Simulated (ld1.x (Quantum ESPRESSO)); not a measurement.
# Chromium: generating and testing an ultrasoft potential

Aim: build the potential from the settings below, then test how well it stands in for the atom: other configurations, scattering, ghost states and the plane-wave cutoff that it needs.

The numbers are computed with ld1.x (Quantum ESPRESSO) 7.5 (PBE, scalar-relativistic, spin-unpolarised reference atom).

### 1 The design

Typed settings, in words:

| Property | Result |
| --- | --- |
| element | chromium (Cr, Z = 24) |
| type | ultrasoft |
| frozen core | [Ne] |
| valence charge | 14 |
| reference configuration | 3s2 3p6 3d5 4s0.5 4p0 (charge +0.5) |
| partial waves | 3s (bound): rcut 1.50, rcutus 1.60 bohr; 4s (bound): rcut 1.50, rcutus 1.60 bohr; 3p (bound): rcut 1.35, rcutus 1.80 bohr; 4p (bound, empty): rcut 1.35, rcutus 1.80 bohr; 3d (bound): rcut 1.45, rcutus 1.75 bohr; 3d channel at -0.05 Ry: rcut 1.45, rcutus 1.75 bohr |
| local potential | all-electron potential smoothed inside 0.88 bohr (lloc = -2) |
| core correction | Bessel-smoothed model core inside 1.15 bohr |
| augmentation charge | PSQ, inside the norm-conserving radii |

### 2 Generation

Cr.in reads:

```
 &input
   title='Cr', zed=24., rel=1, dft='PBE', iswitch=3,
   config='[Ar] 3d5 4s0.5 4p0',
   nld=3, rlderiv=1.95, eminld=-8.0, emaxld=5.0, deld=0.04
 /
 &inputp
   pseudotype=3, tm=.true., lloc=-2, rcloc=0.88,
   nlcc=.true., new_core_ps=.true., rcore=1.15,
   which_augfun='PSQ', rmatch_augfun_nc=.true.,
   file_pseudopw='Cr.UPF', file_wfcaegen='ae.wfc', file_wfcncgen='nc.wfc', file_beta='beta', file_chi='chi', file_wfcusgen='us.wfc'
 /
6
3S  1  0   2.00   0.00  1.50  1.60  0.0
4S  2  0   0.50   0.00  1.50  1.60  0.0
3P  2  1   6.00   0.00  1.35  1.80  0.0
4P  3  1   0.00   0.00  1.35  1.80  0.0
3D  3  2   5.00   0.00  1.45  1.75  0.0
3D  3  2   0.00  -0.05  1.45  1.75  0.0
 &test
   configts(1)='3s2 3p6 3d5 4s0.5 4p0'
 /
```

Launch:

```
$ ld1.x < Cr.in > Cr.out
```

The output, Cr.out (without the banner and most projector matrices):

```text
     Program LD1 v.7.5
     --------------------------- All-electron run ----------------------------

     Cr
     scalar relativistic calculation

     atomic number is 24.00
     dft =PBE   lsd =0 sic =0 latt =0  beta=0.20 tr2=1.0E-14
     Exchange-correlation= PBE
                           (   1   4   3   4   0   0   0)
     mesh =1183 r(mesh) =  99.18097 a.u. xmin = -7.00 dx = 0.01250
     1 Ry =  13.60569312 eV, c = 137.03599908

     n l     nl                  e(Ry)          e(Ha)          e(eV)
     1 0     1S 1( 2.00)      -432.4861      -216.2431     -5884.2736
     2 0     2S 1( 2.00)       -49.2685       -24.6342      -670.3316
     2 1     2P 1( 6.00)       -41.4455       -20.7228      -563.8950
     3 0     3S 1( 2.00)        -5.6799        -2.8400       -77.2791
     3 1     3P 1( 6.00)        -3.5832        -1.7916       -48.7518
     3 2     3D 1( 5.00)        -0.4561        -0.2280        -6.2053
     4 0     4S 1( 0.50)        -0.5044        -0.2522        -6.8632
     4 1     4P 1( 0.00)        -0.2469        -0.1234        -3.3588

     final scf error:  6.8E-16 reached in  36 iterations

     Etot =   -2100.859459 Ry,   -1050.429729 Ha,  -28583.649091 eV

     Ekin =    2122.134540 Ry,    1061.067270 Ha,   28873.111315 eV
     Encl =   -5007.956735 Ry,   -2503.978368 Ha,  -68136.722510 eV
     Eh   =     882.068440 Ry,     441.034220 Ha,   12001.152511 eV
     Exc  =     -97.105704 Ry,     -48.552852 Ha,   -1321.190407 eV

     normalization and overlap integrals

     s(1S/1S) =  1.000000  <r> =   0.0636  <r2> =    0.0054  r(max) =   0.0417
     s(2S/2S) =  1.000000  <r> =   0.2931  <r2> =    0.1015  r(max) =   0.2428
     s(2P/2P) =  1.000000  <r> =   0.2598  <r2> =    0.0831  r(max) =   0.1988
     s(3S/3S) =  1.000000  <r> =   0.9026  <r2> =    0.9416  r(max) =   0.7764
     s(3P/3P) =  1.000000  <r> =   0.9671  <r2> =    1.1061  r(max) =   0.7961
     s(3D/3D) =  1.000000  <r> =   1.4631  <r2> =    2.9948  r(max) =   0.8369
     s(4S/4S) =  1.000000  <r> =   3.2367  <r2> =   12.0994  r(max) =   2.6763
     s(4P/4P) =  1.000000  <r> =   4.4007  <r2> =   22.6075  r(max) =   3.5235

     ------------------------ End of All-electron run ------------------------

     --------------------- Generating US pseudopotential ---------------------

      Generating local potential from pseudized AE potential:
      Matching radius rcloc =   0.8800
      Enforcing V''(0)=0 (lloc=-2)

      Local pseudo, rcloc= 0.880 Estimated cut-off energy=    39.70 Ry

      Computing core charge for nlcc:

       r > 1.16 : true rho core
      Core charge pseudized with two Bessel functions
      Integrated core pseudo-charge :   0.04
      Wfc-us  3S rcutus= 1.603  Estimated cut-off energy=    21.38 Ry
      Wfc-us  4S rcutus= 1.603  Estimated cut-off energy=    44.05 Ry
      Wfc-us  3P rcutus= 1.817  Estimated cut-off energy=    26.00 Ry
      Wfc-us  4P rcutus= 1.817  Estimated cut-off energy=    49.38 Ry
      Wfc-us  3D rcutus= 1.772  Estimated cut-off energy=    36.66 Ry
      Wfc-us  3D rcutus= 1.772  Estimated cut-off energy=    40.10 Ry

     Q pseudized with Bessel functions
     Expected ecutrho=     199.5542 due to l1=  2   l2=  2

     ------------------- End of pseudopotential generation -------------------

     [... the all-electron block is printed once more ...]


     Computing logarithmic derivative in   1.94588
     Computing logarithmic derivative in   1.94588
     Computing the partial wave expansion
     R is outside the sphere for l=    0 j= 0.00
     R is outside the sphere for l=    0 j= 0.00
     R is outside the sphere for l=    1 j= 0.00
     R is outside the sphere for l=    1 j= 0.00
     R is outside the sphere for l=    2 j= 0.00
     R is outside the sphere for l=    2 j= 0.00

     ---------------------- Testing the pseudopotential ----------------------

     Cr
     scalar relativistic calculation

     atomic number is 24.00   valence charge is 14.00
     dft =PBE   lsd =0 sic =0 latt =0  beta=0.20 tr2=1.0E-14
     mesh =1183 r(mesh) =  99.18097 xmin = -7.00 dx = 0.01250

     n l     nl             e AE (Ry)        e PS (Ry)    De AE-PS (Ry)
     1 0     3S   1( 2.00)       -5.67991       -5.67991       -0.00000
     2 1     3P   1( 6.00)       -3.58319       -3.58319       -0.00000
     3 2     3D   1( 5.00)       -0.45608       -0.45608       -0.00000
     2 0     4S   1( 0.50)       -0.50443       -0.50443       -0.00000
     3 1     4P   1( 0.00)       -0.24687       -0.24687       -0.00000

     eps = 2.2E-15  iter =  7

     Etot =   -2100.859459 Ry,   -1050.429729 Ha,  -28583.649091 eV
     Etotps =  -174.666729 Ry,     -87.333365 Ha,   -2376.461917 eV

     Ekin =      34.679029 Ry,      17.339515 Ha,     471.832227 eV
     Encl =    -392.219904 Ry,    -196.109952 Ha,   -5336.423654 eV
     Ehrt =     145.129154 Ry,      72.564577 Ha,    1974.582727 eV
     Ecxc =     -19.730230 Ry,      -9.865115 Ha,    -268.443458 eV
     (Ecc =      -0.021375 Ry,      -0.010688 Ha,      -0.290828 eV)
     Epseu=      57.475223 Ry,      28.737611 Ha,     781.990241 eV

     ---------------------- End of pseudopotential test ----------------------
```

Wall time 0.99 s (1 thread of Neoverse-V2, shared host). This counts the later configuration tests of the new file too.

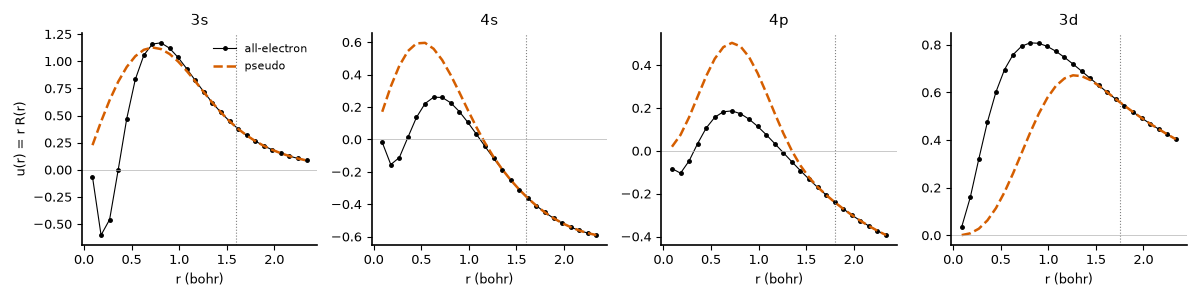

All-electron and pseudo partial waves (3s, 4s, 4p, 3d), with the matching radii dotted. The curves join 26 sampled radii, too few to resolve the innermost nodes.

### 3 Testing the new file in other configurations

Cr.test.in reads:

```
 &input
   title='Cr', zed=24., rel=1, dft='PBE', iswitch=2,
   config='[Ar] 3d5 4s0.5 4p0'
 /
 &test
   file_pseudo='Cr.UPF', nconf=8,
   configts(1)='3s2 3p6 3d5 4s0.5 4p0',
   configts(2)='3s2 3p6 3d5 4s1 4p0',
   configts(3)='3s2 3p6 3d5 4s0 4p0',
   configts(4)='3s2 3p6 3d4 4s0 4p0',
   configts(5)='3s2 3p6 3d4 4s1 4p1',
   configts(6)='3s2 3p6 3d6 4s0 4p0',
   configts(7)='3s2 3p6 3d2 4s0 4p0',
   configts(8)='3s2 3p6 3d5.5 4s0.5 4p0'
 /
```

Launch:

```
$ ld1.x < Cr.test.in > Cr.test.out
```

Cr.test.out, the pseudopotential blocks, each with the warnings that came before it:

```text
     ---------------------- Testing the pseudopotential ----------------------

     Cr
     scalar relativistic calculation

     atomic number is 24.00   valence charge is 14.00
     dft =PBE   lsd =0 sic =0 latt =0  beta=0.20 tr2=1.0E-14
     mesh =1183 r(mesh) =  99.18097 xmin = -7.00 dx = 0.01250

     n l     nl             e AE (Ry)        e PS (Ry)    De AE-PS (Ry)
     1 0     3S   1( 2.00)       -5.67991       -5.67991       -0.00000
     2 1     3P   1( 6.00)       -3.58319       -3.58319       -0.00000
     3 2     3D   1( 5.00)       -0.45608       -0.45608       -0.00000
     2 0     4S   1( 0.50)       -0.50443       -0.50443       -0.00000
     3 1     4P   1( 0.00)       -0.24687       -0.24687       -0.00000

     eps = 2.2E-15  iter =  7

     Etot =   -2100.859459 Ry,   -1050.429729 Ha,  -28583.649091 eV
     Etotps =  -174.666729 Ry,     -87.333365 Ha,   -2376.461917 eV

     Ekin =      34.679029 Ry,      17.339515 Ha,     471.832227 eV
     Encl =    -392.219904 Ry,    -196.109952 Ha,   -5336.423654 eV
     Ehrt =     145.129154 Ry,      72.564577 Ha,    1974.582727 eV
     Ecxc =     -19.730230 Ry,      -9.865115 Ha,    -268.443458 eV
     (Ecc =      -0.021375 Ry,      -0.010688 Ha,      -0.290828 eV)
     Epseu=      57.475223 Ry,      28.737611 Ha,     781.990241 eV

     ---------------------- End of pseudopotential test ----------------------

     ---------------------- Testing the pseudopotential ----------------------

     Cr
     [...]
     n l     nl             e AE (Ry)        e PS (Ry)    De AE-PS (Ry)
     1 0     3S   1( 2.00)       -5.43824       -5.43375       -0.00450
     2 1     3P   1( 6.00)       -3.33999       -3.33761       -0.00238
     3 2     3D   1( 5.00)       -0.21409       -0.21361       -0.00049
     2 0     4S   1( 1.00)       -0.29450       -0.29510        0.00059
     3 1     4P   1( 0.00)       -0.07265       -0.07439        0.00174

     eps = 4.1E-16  iter = 17

     Etot =   -2101.058399 Ry,   -1050.529200 Ha,  -28586.355814 eV
     Etotps =  -174.865825 Ry,     -87.432912 Ha,   -2379.170753 eV
     dEtot_ae =      -0.198940 Ry
     dEtot_ps =      -0.199096 Ry,   Delta E=       0.000155 Ry

     [...]
     ---------------------- End of pseudopotential test ----------------------

     Warning: n=2, l=1 expected 0 nodes, found 1
     ---------------------- Testing the pseudopotential ----------------------

     Cr
     [...]
     n l     nl             e AE (Ry)        e PS (Ry)    De AE-PS (Ry)
     1 0     3S   1( 2.00)       -5.95220       -5.95573        0.00353
     2 1     3P   1( 6.00)       -3.85684       -3.85866        0.00182
     3 2     3D   1( 5.00)       -0.72577       -0.72640        0.00063
     2 0     4S   1( 0.00)       -0.73147       -0.73128       -0.00019
     3 1     4P   1( 0.00)       -0.44104       -0.43860       -0.00244

     eps = 1.4E-15  iter = 15

     Etot =   -2100.551196 Ry,   -1050.275598 Ha,  -28579.454958 eV
     Etotps =  -174.358500 Ry,     -87.179250 Ha,   -2372.268239 eV
     dEtot_ae =       0.308263 Ry
     dEtot_ps =       0.308230 Ry,   Delta E=       0.000033 Ry

     [...]
     ---------------------- End of pseudopotential test ----------------------
```

5 tests gave no usable energy difference (3s2 3p6 3d4 4s0 4p0; 3s2 3p6 3d4 4s1 4p1; 3s2 3p6 3d6 4s0 4p0; 3s2 3p6 3d2 4s0 4p0; others); the test run stopped with "negative rho".

Excitation and ionisation energies from 3s2 3p6 3d5 4s0.5 4p0, with the error of the potential. A star marks tests that logged a warning.

| valence configuration | charge | ΔE all-electron (eV) | error AE − PS (meV) |
| --- | --- | --- | --- |
| 3s2 3p6 3d5 4s1 4p0 | 0 | -2.707 | +2.1 |
| 3s2 3p6 3d5 4s0 4p0 * | +1 | 4.194 | +0.4 |

### 4 Scattering by logarithmic derivatives

Taken from the files of the generation run. The phase is arctan(r·u′/u) with u = r·R, unwrapped, with energies in Ry. A pole is an energy at which the radial function vanishes at the test radius. The pseudo phase is shifted by a multiple of π to meet the all-electron one at the reference energy. Levels narrower than the energy grid can be missing from the poles. Left out: p, where the overlap operator is not positive , so their phases aren't trusted. The last column is the largest difference on the grid between −1 and +1 Ry.

```tsv
channel	radius (bohr)	reference (Ry)	poles AE	poles PS	window around the reference with phases within 0.05 rad (Ry)	largest difference near zero (rad)
s	1.95	-0.50	-5.51	-5.51	the whole range	0.003
d	1.95	-0.46	0.25	0.25	the whole range	0.000
```

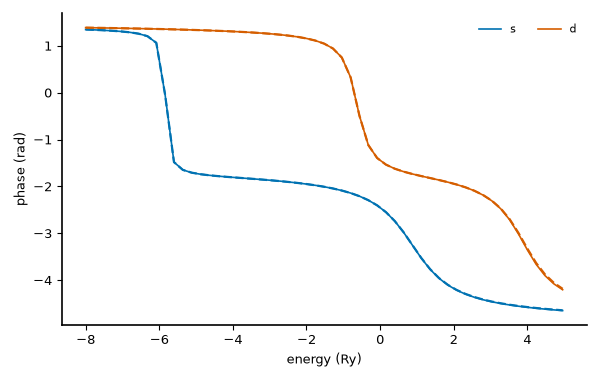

All-electron (solid) and pseudo (dashed) phases against energy.

### 5 Plane-wave convergence, by spherical Bessel functions

A separate test, outside the generator: the pseudo-atom's Hamiltonian at the reference potential is diagonalised in spherical Bessel functions j_l(qr) that vanish at 20 bohr, with q² up to the cutoff.

No cutoffs are read. The overlap operator is not positive in p (lowest eigenvalue -1.184), so the test is not defined there. The ghost test is not conclusive.

### 6 Results

| quantity | value |
| --- | --- |
| cutoffs | not determined |
| bound ghosts | not determined |
| largest test error (AE − PS) | +2.1 meV, for 3s2 3p6 3d5 4s1 4p0 (5 tests unsolved) |
| largest phase difference near zero energy, channels read | 0.003 rad |
| lowest eigenvalue of the overlap (Bessel basis) | -1.184 (p) |
| density cutoff estimated by the generator | 200 Ry |

The overlap operator is not positive definite in p, so a plane-wave run would break down once the basis is large enough. The worst unpolarised test, 3s2 3p6 3d5 4s1 4p0, is off by 2.1 meV on 2.7 eV; by total energies transferability rates as very good where solved. The test run broke off, so later configurations gave nothing; the verdict rests on few tests. No cutoffs are read. Ghosts could not be judged. Near zero energy the phases of the channels with partial waves that could be evaluated agree within 0.003 rad.
